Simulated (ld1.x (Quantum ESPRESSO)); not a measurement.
# Pseudopotential generation for Zn: PAW, PBEsol

Aim: build the potential from the settings below, then test how well it stands in for the atom: other configurations, scattering, ghost states and the plane-wave cutoff that it needs.

Program: ld1.x (Quantum ESPRESSO) 7.5. Reference atom: PBEsol, scalar-relativistic, spherical and spin-unpolarised. All values are calculated.

**1. The design**

The settings as typed:

```
element                 : zinc (Zn, Z = 30)
type                    : PAW
frozen core             : [Ne] 3s2
valence charge          : 18
reference configuration : 3p6 3d10 4s2 4p0
partial waves           : 4s (bound): rcut 1.75, rcutus 2.20 bohr; 4s channel at 0.2 Ry: rcut 1.75, rcutus 2.20 bohr; 3p (bound): rcut 1.10, rcutus 1.40 bohr; 4p (bound, empty): rcut 1.10, rcutus 1.40 bohr; 3d (bound): rcut 1.00, rcutus 1.15 bohr; 3d channel at 0.45 Ry: rcut 1.00, rcutus 1.15 bohr
local potential         : all-electron potential smoothed inside 2.00 bohr (lloc = -1)
core correction         : Bessel-smoothed model core inside 0.75 bohr
augmentation charge     : BESSEL, radius 0.90 bohr
```

An earlier all-electron run gives the scale for the radii.

All-electron outer shells of the reference configuration (PBEsol, scalar-relativistic, ld1.x):

```json
{"shell": "2p", "level (eV)": "-1003.46", "outermost node (bohr)": "–", "outermost maximum (bohr)": "0.15"}
{"shell": "3s", "level (eV)": "-128.92", "outermost node (bohr)": "0.28", "outermost maximum (bohr)": "0.59"}
{"shell": "3p", "level (eV)": "-83.26", "outermost node (bohr)": "0.25", "outermost maximum (bohr)": "0.59"}
{"shell": "3d", "level (eV)": "-10.17", "outermost node (bohr)": "–", "outermost maximum (bohr)": "0.56"}
{"shell": "4s", "level (eV)": "-6.00", "outermost node (bohr)": "0.85", "outermost maximum (bohr)": "2.09"}
{"shell": "4p", "level (eV)": "-1.07", "outermost node (bohr)": "0.92", "outermost maximum (bohr)": "3.04"}
```

**2. Generating the potential**

File Zn.in:

```
 &input
   title='Zn', zed=30., rel=1, dft='PBESOL', iswitch=3,
   config='[Ar] 3d10 4s2 4p0',
   nld=3, rlderiv=2.40, eminld=-8.0, emaxld=5.0, deld=0.04
 /
 &inputp
   pseudotype=3, lpaw=.true., tm=.true., lloc=-1, rcloc=2.00,
   nlcc=.true., new_core_ps=.true., rcore=0.75,
   which_augfun='BESSEL', rmatch_augfun=0.90,
   file_pseudopw='Zn.UPF', file_wfcaegen='ae.wfc', file_wfcncgen='nc.wfc', file_beta='beta', file_chi='chi', file_wfcusgen='us.wfc'
 /
6
4S  1  0   2.00   0.00  1.75  2.20  0.0
4S  1  0   0.00   0.20  1.75  2.20  0.0
3P  2  1   6.00   0.00  1.10  1.40  0.0
4P  3  1   0.00   0.00  1.10  1.40  0.0
3D  3  2  10.00   0.00  1.00  1.15  0.0
3D  3  2   0.00   0.45  1.00  1.15  0.0
 &test
   configts(1)='3p6 3d10 4s2 4p0'
 /
```

The run is started by

```bash
$ ld1.x < Zn.in > Zn.out
```

What the program wrote to Zn.out (without the banner and most projector matrices):

```text
     Program LD1 v.7.5
     --------------------------- All-electron run ----------------------------

     Zn
     scalar relativistic calculation

     atomic number is 30.00
     dft =PBESOL   lsd =0 sic =0 latt =0  beta=0.20 tr2=1.0E-14
     Exchange-correlation= PBESOL
                           (   1   4  10   8   0   0   0)
     mesh =1201 r(mesh) =  99.36527 a.u. xmin = -7.00 dx = 0.01250
     1 Ry =  13.60569312 eV, c = 137.03599908

     n l     nl                  e(Ry)          e(Ha)          e(eV)
     1 0     1S 1( 2.00)      -699.5044      -349.7522     -9517.2419
     2 0     2S 1( 2.00)       -85.0583       -42.5292     -1157.2776
     2 1     2P 1( 6.00)       -73.7533       -36.8766     -1003.4647
     3 0     3S 1( 2.00)        -9.4756        -4.7378      -128.9227
     3 1     3P 1( 6.00)        -6.1192        -3.0596       -83.2557
     3 2     3D 1(10.00)        -0.7474        -0.3737       -10.1684
     4 0     4S 1( 2.00)        -0.4408        -0.2204        -5.9977
     4 1     4P 1( 0.00)        -0.0790        -0.0395        -1.0753

     final scf error:  5.9E-15 reached in  28 iterations

     Etot =   -3589.203378 Ry,   -1794.601689 Ha,  -48833.599715 eV

     Ekin =    3645.971382 Ry,    1822.985691 Ha,   49605.967760 eV
     Encl =   -8652.161112 Ry,   -4326.080556 Ha, -117718.648944 eV
     Eh   =    1557.122957 Ry,     778.561478 Ha,   21185.737103 eV
     Exc  =    -140.136604 Ry,     -70.068302 Ha,   -1906.655635 eV

     normalization and overlap integrals

     s(1S/1S) =  1.000000  <r> =   0.0503  <r2> =    0.0034  r(max) =   0.0329
     s(2S/2S) =  1.000000  <r> =   0.2264  <r2> =    0.0604  r(max) =   0.1894
     s(2P/2P) =  1.000000  <r> =   0.1984  <r2> =    0.0483  r(max) =   0.1513
     s(3S/3S) =  1.000000  <r> =   0.6815  <r2> =    0.5371  r(max) =   0.5908
     s(3P/3P) =  1.000000  <r> =   0.7137  <r2> =    0.6024  r(max) =   0.5908
     s(3D/3D) =  1.000000  <r> =   0.9119  <r2> =    1.1332  r(max) =   0.5620
     s(4S/4S) =  1.000000  <r> =   2.6422  <r2> =    8.2026  r(max) =   2.0882
     s(4P/4P) =  1.000000  <r> =   4.2950  <r2> =   22.8714  r(max) =   3.0383

     ------------------------ End of All-electron run ------------------------

     --------------------- Generating PAW atomic setup --------------------

      Generating local potential from pseudized AE potential:
      Matching radius rcloc =   2.0000

      Local pseudo, rcloc= 2.011 Estimated cut-off energy=     6.05 Ry

      Computing core charge for nlcc:

       r > 0.76 : true rho core
      Core charge pseudized with two Bessel functions
      Integrated core pseudo-charge :   2.82
      Wfc-us  4S rcutus= 2.223  Estimated cut-off energy=     9.14 Ry
      Wfc-us  4S rcutus= 2.223  Estimated cut-off energy=    10.37 Ry
      Wfc-us  3P rcutus= 1.417  Estimated cut-off energy=    43.10 Ry
      Wfc-us  4P rcutus= 1.417  Estimated cut-off energy=    81.75 Ry
      Wfc-us  3D rcutus= 1.160  Estimated cut-off energy=    85.92 Ry
      Wfc-us  3D rcutus= 1.160  Estimated cut-off energy=    97.57 Ry

     Required augmentation: BESSEL   radius:    0.900000
     Suggested rho cutoff for augmentation: 121.56 Ry

     Estimated PAW energy = -449.187345 Ryd

     The PAW screened D coefficients
     0.78878     0.69637     0.00000     0.00000     0.00000     0.00000
     0.69637     0.61615     0.00000     0.00000     0.00000     0.00000
     0.00000     0.00000    -7.46806    -1.38972     0.00000     0.00000
     0.00000     0.00000    -1.38972    -1.55325     0.00000     0.00000
     0.00000     0.00000     0.00000     0.00000    -5.14362    -2.86423
     0.00000     0.00000     0.00000     0.00000    -2.86423    -1.60647

     The PAW descreened D coefficients (US)
    -1.76384    -1.55749     0.00000     0.00000     0.00000     0.00000
    -1.55749    -1.37693     0.00000     0.00000     0.00000     0.00000
     0.00000     0.00000    -2.06221    -2.41233     0.00000     0.00000
     0.00000     0.00000    -2.41233    -2.31681     0.00000     0.00000
     0.00000     0.00000     0.00000     0.00000    -2.46405    -1.17818
     0.00000     0.00000     0.00000     0.00000    -1.17818    -0.54737

     ------------------- End of pseudopotential generation -------------------

     [... the all-electron block is printed once more ...]


     Computing logarithmic derivative in   2.41107
     Computing logarithmic derivative in   2.41107
     Computing the partial wave expansion
     R is outside the sphere for l=    0 j= 0.00
     R is outside the sphere for l=    0 j= 0.00
     R is outside the sphere for l=    1 j= 0.00
     R is outside the sphere for l=    1 j= 0.00
     R is outside the sphere for l=    2 j= 0.00
     R is outside the sphere for l=    2 j= 0.00

     ---------------------- Testing the pseudopotential ----------------------

     Zn
     scalar relativistic calculation

     atomic number is 30.00   valence charge is 18.00
     dft = SLA  PW   PSX  PSC   lsd =0 sic =0 latt =0  beta=0.20 tr2=1.0E-14
     mesh =1201 r(mesh) =  99.36527 xmin = -7.00 dx = 0.01250

     n l     nl             e AE (Ry)        e PS (Ry)    De AE-PS (Ry)
     2 1     3P   1( 6.00)       -6.11918       -6.11918        0.00000
     3 2     3D   1(10.00)       -0.74737       -0.74737        0.00000
     1 0     4S   1( 2.00)       -0.44082       -0.44083        0.00000
     3 1     4P   1( 0.00)       -0.07904       -0.07904        0.00000

     eps = 8.1E-17  iter =  6

     Etot =   -3589.203378 Ry,   -1794.601689 Ha,  -48833.599715 eV
     Etotps =  -449.187291 Ry,    -224.593646 Ha,   -6111.504442 eV

     Ekin =     427.002611 Ry,     213.501305 Ha,    5809.666486 eV
     Encl =   -1052.229104 Ry,    -526.114552 Ha,  -14316.306281 eV
     Ehrt =     316.175801 Ry,     158.087900 Ha,    4301.790921 eV
     Ecxc =    -140.136600 Ry,     -70.068300 Ha,   -1906.655569 eV
     (Ecc =      -4.683473 Ry,      -2.341736 Ha,     -63.721896 eV)

     ---------------------- End of pseudopotential test ----------------------
```

It took 2.5 s on 1 thread of Neoverse-V1, shared host. (Generation and the later configuration tests together.)

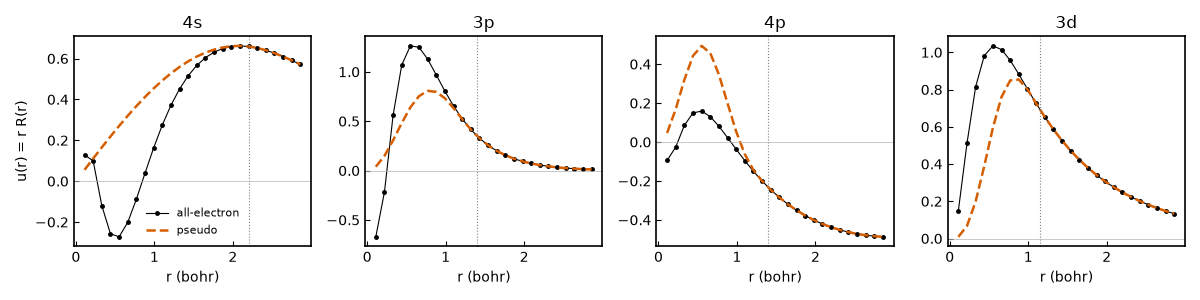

All-electron and pseudo partial waves (4s, 3p, 4p, 3d), with the matching radii dotted. The curves join 26 sampled radii, too few to resolve the innermost nodes.

**3. Testing the new file in other configurations**

File Zn.test.in:

```
 &input
   title='Zn', zed=30., rel=1, dft='PBESOL', iswitch=2,
   config='[Ar] 3d10 4s2 4p0'
 /
 &test
   file_pseudo='Zn.UPF', nconf=8,
   configts(1)='3p6 3d10 4s2 4p0',
   configts(2)='3p6 3d10 4s1 4p0',
   configts(3)='3p6 3d10 4s0 4p0',
   configts(4)='3p6 3d9 4s0 4p0',
   configts(5)='3p6 3d10 4s0 4p2',
   configts(6)='3p6 3d10 4s1 4p1',
   configts(7)='3p6 3d10 4s1.5 4p0',
   configts(8)='3p6 3d9 4s2 4p0'
 /
```

The run is started by

```bash
$ ld1.x < Zn.test.in > Zn.test.out
```

Zn.test.out, the pseudopotential blocks, each with the warnings that came before it:

```text
     ---------------------- Testing the pseudopotential ----------------------

     Zn
     scalar relativistic calculation

     atomic number is 30.00   valence charge is 18.00
     dft =SLA  PW   PSX  PSC   lsd =0 sic =0 latt =0  beta=0.20 tr2=1.0E-14
     mesh =1201 r(mesh) =  99.36527 xmin = -7.00 dx = 0.01250

     n l     nl             e AE (Ry)        e PS (Ry)    De AE-PS (Ry)
     2 1     3P   1( 6.00)       -6.11918       -6.11918        0.00000
     3 2     3D   1(10.00)       -0.74737       -0.74737        0.00000
     1 0     4S   1( 2.00)       -0.44082       -0.44083        0.00000
     3 1     4P   1( 0.00)       -0.07904       -0.07904        0.00000

     eps = 8.1E-17  iter =  6

     Etot =   -3589.203378 Ry,   -1794.601689 Ha,  -48833.599715 eV
     Etotps =  -449.187291 Ry,    -224.593646 Ha,   -6111.504442 eV

     Ekin =     427.002611 Ry,     213.501305 Ha,    5809.666486 eV
     Encl =   -1052.229104 Ry,    -526.114552 Ha,  -14316.306281 eV
     Ehrt =     316.175801 Ry,     158.087900 Ha,    4301.790921 eV
     Ecxc =    -140.136600 Ry,     -70.068300 Ha,   -1906.655569 eV
     (Ecc =      -4.683473 Ry,      -2.341736 Ha,     -63.721896 eV)

     ---------------------- End of pseudopotential test ----------------------

     Warning: n=2, l=1 expected 0 nodes, found 1
     ---------------------- Testing the pseudopotential ----------------------

     Zn
     [...]
     n l     nl             e AE (Ry)        e PS (Ry)    De AE-PS (Ry)
     2 1     3P   1( 6.00)       -6.83114       -6.83190        0.00076
     3 2     3D   1(10.00)       -1.45468       -1.45503        0.00035
     1 0     4S   1( 1.00)       -1.02785       -1.02749       -0.00037
     3 1     4P   1( 0.00)       -0.56657       -0.56647       -0.00011

     eps = 5.6E-15  iter = 28

     Etot =   -3588.475779 Ry,   -1794.237890 Ha,  -48823.700231 eV
     Etotps =  -448.459779 Ry,    -224.229889 Ha,   -6101.606131 eV
     dEtot_ae =       0.727599 Ry
     dEtot_ps =       0.727512 Ry,   Delta E=       0.000086 Ry

     [...]
     ---------------------- End of pseudopotential test ----------------------

     ---------------------- Testing the pseudopotential ----------------------

     Zn
     [...]
     n l     nl             e AE (Ry)        e PS (Ry)    De AE-PS (Ry)
     2 1     3P   1( 6.00)       -7.65251       -7.65297        0.00046
     3 2     3D   1(10.00)       -2.26633       -2.26626       -0.00008
     1 0     4S   1( 0.00)       -1.67795       -1.67726       -0.00069
     3 1     4P   1( 0.00)       -1.13417       -1.13374       -0.00043

     eps = 8.6E-15  iter = 25

     Etot =   -3587.127202 Ry,   -1793.563601 Ha,  -48805.351898 eV
     Etotps =  -447.111628 Ry,    -223.555814 Ha,   -6083.263597 eV
     dEtot_ae =       2.076176 Ry
     dEtot_ps =       2.075664 Ry,   Delta E=       0.000512 Ry

     [...]
     ---------------------- End of pseudopotential test ----------------------

     BEWARE! Errors in PS-KS equations
     Warning: n=1, l=0 expected 0 nodes, found 4
     Warning: n=3, l=1 expected 1 nodes, found 3
     Warning: n=3, l=2 expected 0 nodes, found 1
     ---------------------- Testing the pseudopotential ----------------------

     Zn
     [...]
     n l     nl             e AE (Ry)        e PS (Ry)    De AE-PS (Ry)
     2 1     3P   1( 6.00)       -9.17772      -11.17136        1.99364  !
     3 2     3D   1( 9.00)       -3.72556       -0.33874       -3.38682  !
     1 0     4S   1( 0.00)       -2.59338       -2.59338        0.00000
     3 1     4P   1( 0.00)       -1.93722       -1.93722        0.00000

     eps = 4.7E-18  iter = 20

     Etot =   -3584.149866 Ry,   -1792.074933 Ha,  -48764.843178 eV
     Etotps =  -166.181173 Ry,     -83.090587 Ha,   -2261.010045 eV
     dEtot_ae =       5.053512 Ry
     dEtot_ps =     283.006118 Ry,   Delta E=    -277.952606 Ry

     [...]
     ---------------------- End of pseudopotential test ----------------------

     ---------------------- Testing the pseudopotential ----------------------

     Zn
     [...]
     n l     nl             e AE (Ry)        e PS (Ry)    De AE-PS (Ry)
     2 1     3P   1( 6.00)       -6.42258       -6.42350        0.00092
     3 2     3D   1(10.00)       -1.04286       -1.04334        0.00048
     1 0     4S   1( 0.00)       -0.62447       -0.62413       -0.00034
     3 1     4P   1( 2.00)       -0.21070       -0.21069       -0.00001

     eps = 6.3E-15  iter = 26

     Etot =   -3588.424042 Ry,   -1794.212021 Ha,  -48822.996307 eV
     Etotps =  -448.408297 Ry,    -224.204149 Ha,   -6100.905687 eV
     dEtot_ae =       0.779336 Ry
     dEtot_ps =       0.778994 Ry,   Delta E=       0.000342 Ry

     [...]
     ---------------------- End of pseudopotential test ----------------------

     ---------------------- Testing the pseudopotential ----------------------

     Zn
     [...]
     n l     nl             e AE (Ry)        e PS (Ry)    De AE-PS (Ry)
     2 1     3P   1( 6.00)       -6.28402       -6.28478        0.00076
     3 2     3D   1(10.00)       -0.90851       -0.90894        0.00043
     1 0     4S   1( 1.00)       -0.54469       -0.54446       -0.00023
     3 1     4P   1( 1.00)       -0.15388       -0.15388       -0.00000

     eps = 6.4E-15  iter = 16

     Etot =   -3588.826618 Ry,   -1794.413309 Ha,  -48828.473630 eV
     Etotps =  -448.810622 Ry,    -224.405311 Ha,   -6106.379592 eV
     dEtot_ae =       0.376760 Ry
     dEtot_ps =       0.376670 Ry,   Delta E=       0.000091 Ry

     [...]
     ---------------------- End of pseudopotential test ----------------------

     ---------------------- Testing the pseudopotential ----------------------

     Zn
     [...]
     n l     nl             e AE (Ry)        e PS (Ry)    De AE-PS (Ry)
     2 1     3P   1( 6.00)       -6.45945       -6.45990        0.00045
     3 2     3D   1(10.00)       -1.08586       -1.08610        0.00024
     1 0     4S   1( 1.50)       -0.72436       -0.72421       -0.00015
     3 1     4P   1( 0.00)       -0.30877       -0.30875       -0.00002

     eps = 8.3E-15  iter = 13

     Etot =   -3588.913068 Ry,   -1794.456534 Ha,  -48829.649846 eV
     Etotps =  -448.896990 Ry,    -224.448495 Ha,   -6107.554687 eV
     dEtot_ae =       0.290310 Ry
     dEtot_ps =       0.290302 Ry,   Delta E=       0.000008 Ry

     [...]
     ---------------------- End of pseudopotential test ----------------------
```

2 tests gave no usable energy difference (3p6 3d9 4s0 4p0; 3p6 3d9 4s2 4p0); the test run stopped with "negative rho".

The tests as a table, with energies relative to 3p6 3d10 4s2 4p0. A star marks tests that logged a warning.

```csv
valence configuration,charge,ΔE all-electron (eV),error AE − PS (meV)
3p6 3d10 4s1 4p0 *,+1,9.899,+1.2
3p6 3d10 4s0 4p0,+2,28.248,+7.0
3p6 3d10 4s0 4p2,0,10.603,+4.7
3p6 3d10 4s1 4p1,0,5.126,+1.2
3p6 3d10 4s1.5 4p0,+0.5,3.950,+0.1
```

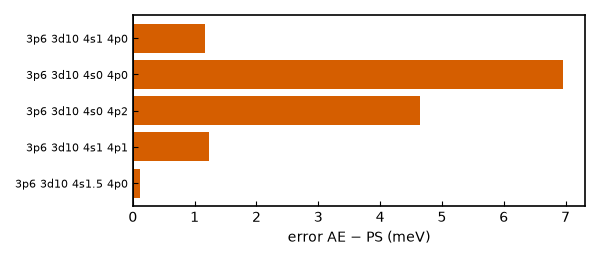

Error of the potential in each test configuration.

**4. Logarithmic derivatives**

Taken from the files of the generation run. The phase is arctan(r·u′/u) with u = r·R, unwrapped, with energies in Ry. A pole is an energy at which the radial function vanishes at the test radius. The pseudo phase is shifted by a multiple of π to meet the all-electron one at the reference energy. Levels narrower than the energy grid can be missing from the poles. The last column is the largest difference on the grid between −1 and +1 Ry.

| channel | radius (bohr) | reference (Ry) | poles AE | poles PS | window around the reference with phases within 0.05 rad (Ry) | largest difference near zero (rad) |
| --- | --- | --- | --- | --- | --- | --- |
| s | 2.41 | -0.44 | 1.45 | 1.44 | below 4.0 | 0.000 |
| p | 2.41 | -0.08 | -6.09, 2.62 | -6.09, 2.63 | the whole range | 0.000 |
| d | 2.41 | -0.75 | -0.65, 4.73 | -0.65, 4.78 | the whole range | 0.000 |

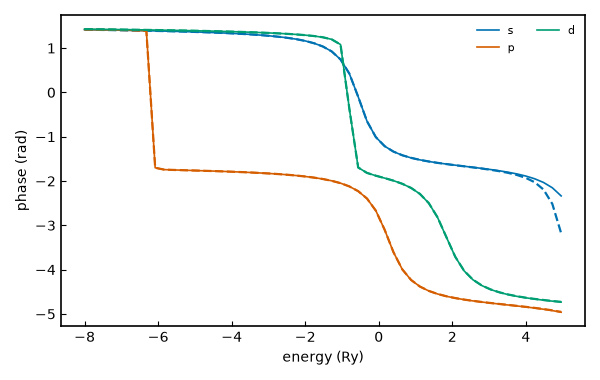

Phases by channel: all-electron solid, pseudo dashed.

**5. Cutoff and ghost test in a Bessel basis**

This step uses the generator's waves and projectors in a separate script. Basis: spherical Bessel functions vanishing at 20 bohr, q² up to the cutoff; potential fixed at the reference.

All-electron valence levels (Ry): 4s -0.4408, 3p -6.1192, 4p -0.0790, 3d -0.7474. The lowest levels of each channel (Ry) by cutoff; the last column sums, over occupied levels, occupation times the distance from the level at 400 Ry. A positive value at high cutoff is not a bound level.

| cutoff (Ry) | s #1 | p #1 | p #2 | d #1 | f #1 | Σ f·Δε (mRy) |
| --- | --- | --- | --- | --- | --- | --- |
| 8 | -0.4408 | -4.4905 | -0.0138 | 0.0669 | 0.1149 | 17915.2 |
| 15 | -0.4408 | -5.7905 | -0.0314 | 0.0667 | 0.1149 | 10113.2 |
| 30 | -0.4409 | -6.1033 | -0.0420 | 0.0473 | 0.1149 | 8042.5 |
| 45 | -0.4409 | -6.1183 | -0.0556 | -0.5333 | 0.1149 | 2145.9 |
| 70 | -0.4409 | -6.1190 | -0.0782 | -0.7423 | 0.1149 | 51.7 |
| 100 | -0.4409 | -6.1191 | -0.0788 | -0.7463 | 0.1149 | 11.7 |
| 110 | -0.4409 | -6.1192 | -0.0789 | -0.7466 | 0.1149 | 8.0 |
| 160 | -0.4409 | -6.1192 | -0.0790 | -0.7473 | 0.1149 | 1.3 |
| 180 | -0.4409 | -6.1192 | -0.0790 | -0.7473 | 0.1149 | 0.9 |
| 230 | -0.4409 | -6.1192 | -0.0790 | -0.7474 | 0.1149 | 0.3 |
| 400 | -0.4409 | -6.1192 | -0.0790 | -0.7474 | 0.1149 | 0.0 |

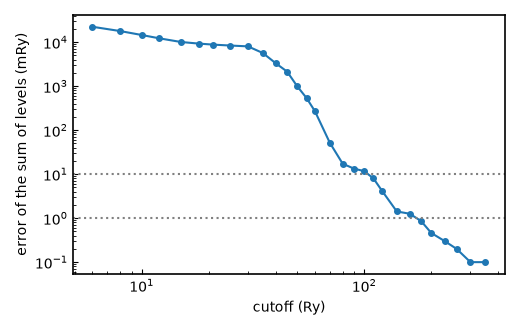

Occupation-weighted error of the valence levels against the cutoff; the dotted lines mark 10 and 1 mRy.

The sum stays within 10 mRy from 110 Ry and within 1 mRy from 180 Ry. The sum leaves out empty levels, which can need more. Ghost test: no level below the all-electron spectrum of its channel (s, p, d, f tested).

**6. Results**

```
                                                quantity                                              value
               cutoffs for 10 and 1 mRy, occupied levels                                  110 Ry and 180 Ry
                                            bound ghosts                                         none found
                            largest test error (AE − PS)  +7.0 meV, for 3p6 3d10 4s0 4p0 (2 tests unsolved)
largest phase difference near zero energy, channels read                                          0.000 rad
         lowest eigenvalue of the overlap (Bessel basis)                                          0.083 (p)
```

By total energies transferability is good where solved: the largest error is 7.0 meV on 28.2 eV, for 3p6 3d10 4s0 4p0. The test run broke off, so later configurations gave nothing; the verdict rests on few tests. By its cutoff, 110 Ry for the looser tolerance, it is hard. The slowest occupied level is 3d: taken alone it needs 110 Ry to come within 1 mRy, against 45 Ry for 3p. No bound ghost shows below the valence levels. Near zero energy the phases of the channels with partial waves agree within 0.001 rad.
